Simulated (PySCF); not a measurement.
**ClGeH$_{3}$···NH$_{3}$···NH$_{3}$ (SMILES [Cl][GeH3].N.N): density, localisation and related maps**

Input

```
{"job": {"kind": "inter", "xc": "wB97M-D3(BJ)", "basis": "def2-SVPD", "pairs": false}, "charge": 0, "multiplicity": 1, "parts": [{"atoms": "0-4", "charge": 0, "multiplicity": 1}, {"atoms": "5-8", "charge": 0, "multiplicity": 1}, {"atoms": "9-12", "charge": 0, "multiplicity": 1}]}
Ge    -0.323831    -0.171663    -0.268014
Cl     1.792782     0.149361     0.234994
H     -0.832591     1.272289    -0.456205
H     -0.387297    -0.941581    -1.582930
H     -1.002206    -0.827109     0.931420
N      0.647114    -3.056814     0.117563
H      0.053841    -3.878298     0.046541
H      1.422384    -3.193348    -0.524997
H      1.042015    -3.034318     1.062746
N      1.962268    -2.225804     2.806795
H      1.432446    -2.010178     3.646109
H      2.902019    -2.476684     3.099288
H      2.032197    -1.367536     2.262142
```

Run with:

```sh
OMP_NUM_THREADS=1 python cluster_run.py task.json out
```

Geometry: PBE0-D3(BJ)/def2-SVPD.

All numbers below come from wB97M-D3(BJ)/def2-SVPD, SCF density, gas phase in PySCF.

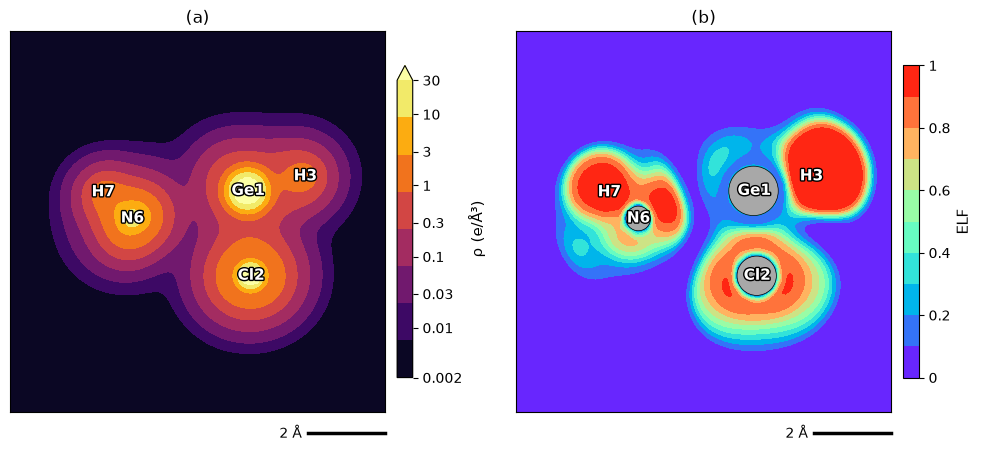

Figure 1. (a) electron density; (b) ELF on the plane of atoms Cl2, Ge1 and H3. Grey discs cover the atomic cores in the ELF map.

Q: Read the bonding off the picture.

A:
- The plane passes through Ge, Cl, H and N nuclei.
- Ge–Cl (2.20 Å): the density is about 0.66 e/Å³ at the midpoint; the ELF peaks at about 0.85 in the valence shell of Cl, 0.9 Å from its nucleus, and is about 0.65 at the midpoint.
- N–H (1.02 Å): ρ at the midpoint is about 2.8 e/Å³; the ELF climbs to about 1 towards the hydrogen, as it does in any bond to H: a covalent bond by its length.
- Ge–H (1.54 Å): ρ is about 1 e/Å³ halfway; the ELF climbs to about 1 towards the hydrogen.
- The ELF also peaks beside Cl2, away from the bonds: lone-pair regions.

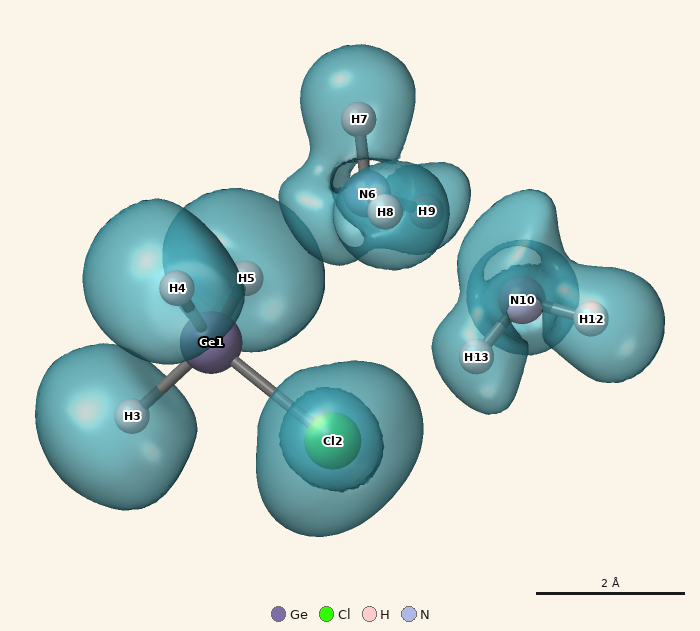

Figure 2. Isosurface of the ELF at 0.75 (cyan), seen at an oblique angle. Core shells and regions of very low density are left out.

Q: Identify the bonds, lone pairs and shells in this picture.

A: The ELF exceeds this value in three regions around hydrogen nuclei, one region wrapped around Cl (its valence shell) and two joined regions spread over several atoms (H, N), in which their bonds and any lone pairs are merged.


N10···H9 (2.13 Å): the ELF dips to about 0.10 between them: a closed-shell contact with the geometry of a hydrogen bond.

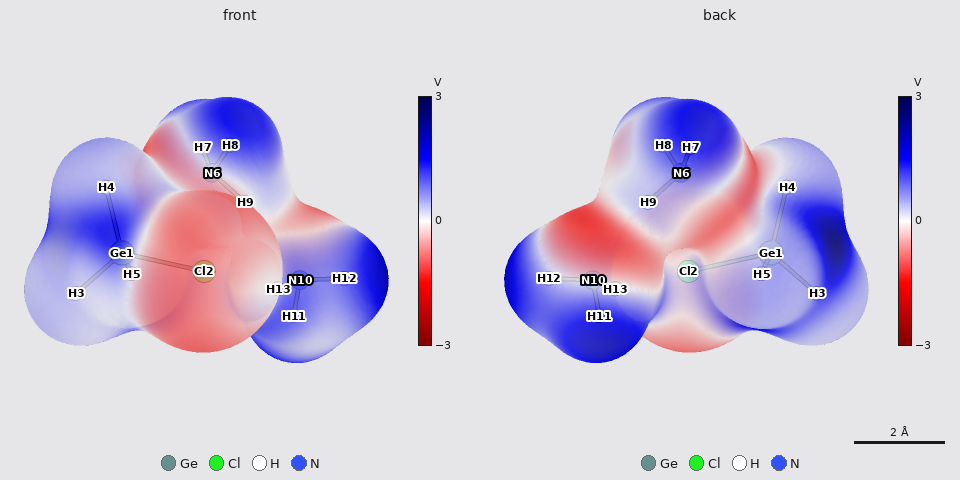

Figure 3. The electrostatic potential painted on the density surface at 0.004 e/bohr³, seen from the front and from behind; the colour scale runs from red (negative) to blue (positive).

Q: Which sites attract a positive test charge, and which a negative one?

A: A positive charge is drawn to the negative regions and a negative charge to the positive ones. The most negative region (about −1.3 V, or −30 kcal/mol for a unit charge) lies over N10, the most positive (about +2.4 V, or +55 kcal/mol for a unit charge) over Ge1. N10 is a likely acceptor of a hydrogen bond.

Cost: the PySCF run behind this (13 atoms in its input) took 68 s (wall time) on one thread of Arm Neoverse V1, with a peak memory of 0.66 GiB. The host was shared, so the time is rough.
